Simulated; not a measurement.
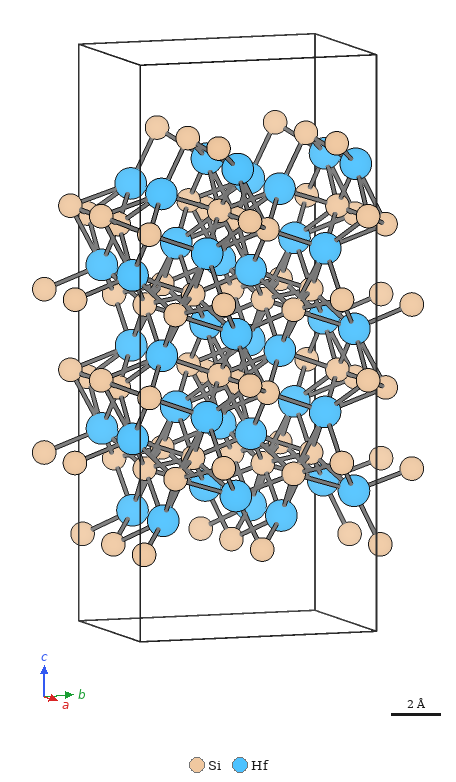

Fig. 1: The structure (ball-and-stick view of the 2 × 2 repeat of the cell, with the vacuum cut short, seen slightly off an axis; bonded neighbours outside the cell are drawn too). An atom can appear more than once, as a periodic image.

HfSi: band-structure calculation (part 1 of 2)

- system: HfSi (slab, 20 atoms in the cell)
- method: DFT PBE+D3(BJ), scalar-relativistic, plane waves, PAW, no spin polarisation

It belongs to a series of runs on one base structure; here: bands of the relaxed slab.

Input
```yaml
crystal:
  lattice:
    - [3.753585276, 0.0, 0.0]
    - [0.0, 5.2009036311, 0.0]
    - [0.0, 0.0, 32.6446796797]
  atoms:
    - { symbol: Si, position: [0.75, 0.0975171541, 0.2385645136] }
    - { symbol: Hf, position: [0.25, 0.3898157826, 0.2734525104] }
    - { symbol: Hf, position: [0.75, 0.8744259375, 0.3085653979] }
    - { symbol: Si, position: [0.75, 0.3640412837, 0.3335683221] }
    - { symbol: Si, position: [0.25, 0.6420341322, 0.352328657] }
    - { symbol: Hf, position: [0.25, 0.1312027794, 0.3798404138] }
    - { symbol: Hf, position: [0.75, 0.6295766273, 0.4110303578] }
    - { symbol: Si, position: [0.75, 0.1432144222, 0.4388504061] }
    - { symbol: Si, position: [0.25, 0.8641215544, 0.4565759587] }
    - { symbol: Hf, position: [0.25, 0.3778322125, 0.4844364269] }
    - { symbol: Hf, position: [0.75, 0.8778322248, 0.5155635709] }
    - { symbol: Si, position: [0.75, 0.3641215709, 0.5434240404] }
    - { symbol: Si, position: [0.25, 0.6432144436, 0.5611495912] }
    - { symbol: Hf, position: [0.25, 0.1295766504, 0.5889696426] }
    - { symbol: Hf, position: [0.75, 0.6312028155, 0.6201595859] }
    - { symbol: Si, position: [0.75, 0.1420341915, 0.6476713429] }
    - { symbol: Si, position: [0.25, 0.864041331, 0.6664316793] }
    - { symbol: Hf, position: [0.25, 0.3744259921, 0.6914346077] }
    - { symbol: Hf, position: [0.75, 0.8898159272, 0.7265474896] }
    - { symbol: Si, position: [0.25, 0.5975173183, 0.761435485] }
basis:
  ecutwfc: 420
kpoints:
  mp_grid: { grid: [9, 7, 1] }
  band_path:
    path: [[0.5, 0, 0], [0, 0, 0], [0, 0.5, 0], [0.5, 0.5, 0], [0, 0, 0]]
    npoints: 12
hamiltonian:
  xc: pbe
  dispersion: d3bj
scf:
  occupations: { method: gaussian, width: 0.1 }
  n_extra_bands: 46
output:
  forces: true
  eigenvalues: true
  populations: true
  fatbands: true
  write_density: true
  write_potential: true
  elf: true
  volumetric_format: npy
efield:
  axis: 3
  dipole_correction: true
  ramp_width: 0.04
```

Hardware: 4 threads of Arm Neoverse V1, 24 GiB of memory available, shared host.

Launch command:
```bash
dft run input.yaml --threads 4 --pin off --max-ram 9216MiB --backend cpu --events-out ev --progress --plain --runs-dir out
```

Output
```
scf.n_extra_bands = 46 over 150 filled bands (N_el = 300.0): the run solves 196 bands
Engine: dft, aarch64-unknown-linux-gnu
Pseudopotentials: kind: paw
Pseudopotential: Si, paw, valence charge 4, recommended cutoff 420 eV (normal), Si.paw
Pseudopotential: Hf, paw, valence charge 26, recommended cutoff 420 eV (normal), Hf.paw
Functional definition: PBE
  parameter kappa = 0.804
  parameter beta = 0.06672455060314922
  exchange = pbe_x(kappa = kappa, mu = beta*pi^2/3)
  correlation = pbe_c(beta = beta)
Crystal: 20 atoms, lattice volume = 637.291 Å³
Basis set: ecut = 420 eV, 12537 PW (Γ), exchange–correlation on 54×72×450 points (8 copies of the dense FFT grid, shifted against one another)
Bands: 196, of which v1, the nominal top of the filled ones, is band 150 counted from 1 (149 counted from 0)
Symmetry: 2 space group operations
k-points: 20 of 63 (time reversal used)
Non-local potential: Si, projectors of the file, l = 0: 2, l = 1: 2, l = 2: 2
Non-local potential: Hf, projectors of the file, l = 0: 3, l = 1: 2, l = 2: 2, l = 3: 3
PAW form: soft (Blöchl's): semilocal exchange-correlation on the pseudo side does not see the compensation charge
PAW one-centre angular grid: Si, 110 points (default); XC on 64 Gauss nodes
PAW one-centre angular grid: Hf, 590 points (default); XC on 64 Gauss nodes
Initial density: superposition of atomic densities (neutral atoms: chi_scale 0, normalization atom), corrected by the library's trained network
Initial wavefunctions: pseudopotential atomic-orbital guess
Functional: x = pbe(κ = 0.804, μ = 0.2195149727645171), c = pbe(β = 0.06672455060314922)
SCF iter   1: F=—  HF=-163588.534487 eV  |F-HF|=—  |Δ(HF+E_count)|=         —  Δρ=3.34e-3  dr2=3.38e-1  ethr=1.77e-3  p=-0.000 e·Å  D=-1.80e-9 V/Å  ΔV_dip=0.00 eV  dr2_dipole=1.13e-6  V_vac-E_F(+/−)=4.72/4.72 eV  ⟨swp⟩=7.0  Hψ=15388  notcnv=0  defer=205
efield: sawtooth ramp at fractional position 0.9800 (placed from the atoms, in the widest stretch of the axis that holds none; the zero of the levels goes with the place), width 0.0400; the density the first Hamiltonian is built on has a dipole p = -0.000 e·Å; the dipole correction subtracts the counter field D = -1.80e-9 V/Å, which shifts the + side's vacuum level by +0.00 eV against the − side's; the planar-averaged density in the ramp window peaks in size at 1.0e-5 e/Å³
preconditioner: auto → LDOS  [metal: Δε(μ)=0.041 eV  Ē_g=16.957 eV  σ=0.100 eV  W_gap=0.23  n_scr=152 (ndim 8)  ℏωp=24.6 eV  f_vac=0.414  D(μ)=5.86/eV (n_scr^D=22)  β→1.0]
SCF iter   2: F=—  HF=-163588.511990 eV  |F-HF|=—  |Δ(HF+E_count)|=   2.25e-2  Δρ=2.08e-3  dr2=1.87e-1  ethr=1.13e-4  p=0.000 e·Å  D=6.30e-6 V/Å  ΔV_dip=-0.00 eV  dr2_dipole=5.24e-7  V_vac-E_F(+/−)=4.66/4.66 eV  ⟨swp⟩=2.0  Hψ=7393  notcnv=0  defer=742
SCF iter   3: F=—  HF=-163588.491754 eV  |F-HF|=—  |Δ(HF+E_count)|=   2.02e-2  Δρ=5.71e-4  dr2=8.73e-3  ethr=6.23e-5  p=0.000 e·Å  D=3.08e-6 V/Å  ΔV_dip=-0.00 eV  dr2_dipole=1.52e-7  V_vac-E_F(+/−)=4.64/4.64 eV  ⟨swp⟩=2.0  Hψ=6051  notcnv=0  defer=742
SCF iter   4: F=—  HF=-163588.490916 eV  |F-HF|=—  |Δ(HF+E_count)|=   8.38e-4  Δρ=2.00e-4  dr2=1.13e-3  ethr=2.91e-6  p=0.000 e·Å  D=9.12e-7 V/Å  ΔV_dip=-0.00 eV  dr2_dipole=6.45e-9  V_vac-E_F(+/−)=4.64/4.64 eV  ⟨swp⟩=3.6  Hψ=6568  notcnv=0  defer=742
SCF iter   5: F=—  HF=-163588.490812 eV  |F-HF|=—  |Δ(HF+E_count)|=   1.04e-4  Δρ=6.17e-5  dr2=5.06e-5  ethr=3.77e-7  p=0.000 e·Å  D=1.74e-7 V/Å  ΔV_dip=-0.00 eV  dr2_dipole=4.71e-12  V_vac-E_F(+/−)=4.63/4.63 eV  ⟨swp⟩=2.4  Hψ=4692  notcnv=0  defer=742
SCF iter   6: F=—  HF=-163588.490120 eV  |F-HF|=—  |Δ(HF+E_count)|=   6.92e-4  Δρ=2.49e-5  dr2=7.09e-6  ethr=1.69e-8  p=-0.000 e·Å  D=-7.56e-8 V/Å  ΔV_dip=0.00 eV  dr2_dipole=6.17e-11  V_vac-E_F(+/−)=4.63/4.63 eV  ⟨swp⟩=2.5  Hψ=6204  notcnv=0  defer=369
SCF iter   7: F=—  HF=-163588.490122 eV  |F-HF|=—  |Δ(HF+E_count)|=   1.50e-6  Δρ=9.80e-6  dr2=8.25e-7  ethr=2.36e-9  p=-0.000 e·Å  D=-3.06e-8 V/Å  ΔV_dip=0.00 eV  dr2_dipole=8.39e-12  V_vac-E_F(+/−)=4.63/4.63 eV  ⟨swp⟩=2.0  Hψ=5963  notcnv=0  defer=369
SCF iter   8: F=-163588.490122 eV  HF=-163588.490122 eV  |F-HF|=5.96e-8  |Δ(HF+E_count)|=   3.43e-7  Δρ=3.25e-6  dr2=7.40e-8  ethr=3.33e-11  p=-0.000 e·Å  D=-1.62e-9 V/Å  ΔV_dip=0.00 eV  dr2_dipole=6.40e-16  V_vac-E_F(+/−)=4.63/4.63 eV  ⟨swp⟩=21.6  Hψ=40857  notcnv=0
SCF 1 converged in 8 iterations: F = -163588.490122 eV  dr2 = 7.40e-8
  greatest PAW one-centre occupation: 0.998 electrons in one spin orbital (limit 2), on the Hf atom at site 1 (counted from 0), in its partial waves of l = 3
NSCF: frozen V_eff on 49 k-points
efield: sawtooth ramp at fractional position 0.9800 (kept from the solve that this one continues, or follows in the run), width 0.0400; the density the first Hamiltonian is built on has a dipole p = -0.000 e·Å; the dipole correction subtracts the counter field D = -1.62e-9 V/Å, which shifts the + side's vacuum level by +0.00 eV against the − side's; the planar-averaged density in the ramp window peaks in size at 1.1e-7 e/Å³
WARN: The output density's exchange-correlation potential varies sharply where the density is thin. Do not read a vacuum level from v_tot or v_xc, or from such a field of the output density. On a cell that repeats whose density bears no net charge and no dipole along the vacuum's axis use v_es (v_loc + v_h of the components); under efield.dipole_correction with no amplitude use v_es + v_field, which holds any external_charges[].barrier, or the levels of the report's work_function block, which leave it out; under a non-zero efield.amplitude the vacuum is tilted and has no level; on a cell that repeats and bears such a dipole with no correction it is tilted too, and efield.dipole_correction with no amplitude gives each side of its ramp a level where efield: is served; in a cell that repeats whose density bears a net charge (total_charge, or a fill off its count) it is curved and has none; of a slab under crystal.periodic whose density bears no net charge use v_es, which has a level on each side, short of where the two are joined; of another it falls or rises all the way out and has none; of a slab beside external_charges read slab_vacuum_level instead, which it has where they leave it neutral. The grid or the basis barely resolves most such structure, and the values can differ between equally converged runs; as a rule a tighter scf.convergence.dr2_threshold does not remove it. Where the density itself ripples (under the LDA too) a higher basis.ecutwfc lessens it. The files hold the spikes' plane waves up to the density's cutoff. Files: v_tot_of_output_density and the like, and their columns of v_z.tsv (output.write_potential); v_xc_of_output_density and the like, and their columns of v_comp_z.tsv (output.write_potential_components). Measured: with its Gaussian average of σ = 0.25 Å subtracted twice, the exchange-correlation potential is over 0.1 eV at 6 of the grid points where the equally averaged density (valence and model cores) is under 1e-3 e/Å³, and 0.165 eV at the most among them, at an averaged density of 6.9e-9 e/Å³. The input density's (outcome.potential() and, of a run that writes arrays, v_tot and v_xc) is over 0.1 eV, so measured, at 9 points of its own thin density, 0.122 eV at the most. See output.write_potential in the manual, Limitations
SCF converged after 8 iterations
Free energy (F): -163588.490122 eV
Harris-Foulkes:  -163588.490122 eV  (|F-HF|=5.96e-8)
Internal energy: -163588.459136 eV  (E = F + TS)
E sigma→0 (E₀):  -163588.474629 eV
Entropy (-TS):   -0.030986 eV (-1.549 meV/atom)
Fermi energy:    7.284984 eV
Dipole field:    D = -0.000000 V/Å  (p = -0.000000 e·Å, saw-weighted, corrected)
Work function:   Φ+ = 4.6290 eV   Φ− = 4.6290 eV
Levels:          The Fermi level and band energies are counted from a zero that moves with the ramp; work functions are not
--- Per-component energies (eV) ---
  E_band       = -2863.976265
  E_kinetic    = 4663.660179
  E_local      = -579602.138597  (includes V_loc(G=0)·N_el)
  E_nonlocal   = -12185.220541
  E_hartree    = 286594.445716
  E_xc         = -3563.481359
  E_vxc        = -3145.412117  (∫ρ·V_xc dr)
  E_paw        = -74398.727898  (= ΣΔE_a)
  E_vpaw       = 14216.306849  (= ΣTr[D̂ρ^β])
  E_aug_tail   = 0.000051  (compensation charges beyond the density's cutoff)
  E_efield     = 0.000000  (sawtooth field / dipole correction)
  E_vefield    = 0.000000  (∫n·V_field dr)
  E_ewald      = 214911.310253
  E_disp       = -8.306941  (pairwise vdW)
  E_smearing   = -0.030986  (= −TS)
  E_closure    = 0.000000  (closes the sum)
  Σ components = -163588.490122   (vs F -163588.490122, Δ=0.00e0)
--- Forces (eV/Å), atoms counted from 1 ---
  atom   1  Si     0.00000000     0.00247616    -0.00048495
  atom   2  Hf     0.00000000    -0.00066231     0.00155757
  atom   3  Hf     0.00000000     0.00053875    -0.00068800
  atom   4  Si     0.00000000    -0.00415199    -0.00367293
  atom   5  Si     0.00000000     0.00601890     0.00113511
  atom   6  Hf     0.00000000    -0.00462799    -0.00087400
  atom   7  Hf     0.00000000     0.00241233     0.00123451
  atom   8  Si     0.00000000    -0.00164190     0.00097962
  atom   9  Si     0.00000000     0.00010627    -0.00019075
  atom  10  Hf     0.00000000    -0.00044884    -0.00084205
  atom  11  Hf     0.00000000    -0.00044874     0.00084236
  atom  12  Si     0.00000000     0.00010570     0.00019052
  atom  13  Si     0.00000000    -0.00164207    -0.00097965
  atom  14  Hf     0.00000000     0.00241280    -0.00123586
  atom  15  Hf     0.00000000    -0.00462753     0.00087416
  atom  16  Si     0.00000000     0.00601904    -0.00113371
  atom  17  Si     0.00000000    -0.00415167     0.00367431
  atom  18  Hf     0.00000000     0.00053832     0.00068775
  atom  19  Hf     0.00000000    -0.00066282    -0.00155698
  atom  20  Si     0.00000000     0.00247580     0.00048438
  max |Σ_I F_I| component: 3.82e-5 eV/Å
--- Band table (eV; the first three rows and the last of 20) ---
  k-point 0: bands = ["-55.0828", "-55.0828", "-54.4736", "-54.4547", "-54.4544", "-54.4543", "-54.3974", "-54.3973", "-54.3667", "-54.3667", "-23.9117", "-23.9117", "-23.6949", "-23.6949", "-23.6276", "-23.6276", "-23.3685", "-23.3048", "-23.3020", "-23.2863", "-23.2543", "-23.2285", "-23.2200", "-23.2113", "-23.1914", "-23.1765", "-23.1757", "-23.1644", "-23.1277", "-23.1276", "-23.1089", "-23.0880", "-23.0760", "-23.0569", "-23.0130", "-23.0118", "-23.0086", "-23.0071", "-22.9418", "-22.9379",
      "-5.1278", "-5.1274", "-5.1137", "-5.1136", "-5.0990", "-5.0990", "-5.0759", "-5.0759", "-5.0567", "-5.0567", "-5.0076", "-5.0076", "-4.9977", "-4.9977", "-4.7819", "-4.5253", "-4.4821", "-4.4736", "-4.4695", "-4.4684", "-4.4666", "-4.4622", "-4.4601", "-4.4561", "-4.4543", "-4.4534", "-4.4527", "-4.4508", "-4.4479", "-4.4475", "-4.4473", "-4.4409", "-4.4390", "-4.4364", "-4.4336", "-4.4326", "-4.4324", "-4.4315", "-4.4302", "-4.4302",
      "-4.4259", "-4.4259", "-4.4249", "-4.4134", "-4.4109", "-4.4107", "-4.3975", "-4.3974", "-4.3927", "-4.3919", "-4.3865", "-4.3865", "-4.3829", "-4.3825", "-4.3791", "-4.3788", "-4.3726", "-4.3724", "-4.3712", "-4.3711", "-4.3679", "-4.3677", "-4.3640", "-4.3635", "-4.3526", "-4.3524", "-4.3523", "-4.3512", "-4.3397", "-4.3397", "-4.3205", "-4.1787", "-3.7324", "-3.2226", "-0.4604", "-0.4316", "0.2020", "0.3547", "0.7217", "0.7531",
      "1.8790", "2.2031", "2.7000", "3.0224", "3.2145", "3.3854", "3.5668", "3.8887", "3.9749", "4.2878", "4.5494", "4.6192", "4.6811", "4.7206", "4.9313", "4.9865", "5.0872", "5.7766", "5.8463", "6.4443", "6.4531", "6.4600", "6.4635", "6.6113", "6.6204", "6.8530", "6.9013", "6.9830", "7.0577", "7.1812", "7.4231", "7.4797", "7.6429", "7.6889", "8.0275", "8.1103", "8.1172", "8.3144", "8.4368", "8.5889",
      "8.6072", "8.7405", "8.9145", "9.0132", "9.0236", "9.1025", "9.4689", "9.5459", "9.8113", "9.8847", "9.8992", "10.0620", "10.1308", "10.2359", "10.2476", "10.4318", "10.7139", "11.2564", "11.2569", "11.3907", "11.5008", "11.5722", "11.5803", "11.7370", "11.8491", "12.0946", "12.2768", "12.3583", "12.5150", "12.6002", "12.7251", "12.7545", "12.9797", "13.0454", "13.2465", "13.2882"]
```

Time and hardware: the PBE+D3(BJ) single point behind this (20 atoms in its input) took 12 min (wall time) on 4 threads of Arm Neoverse V1. The machine was shared with other jobs. The program was a development build.
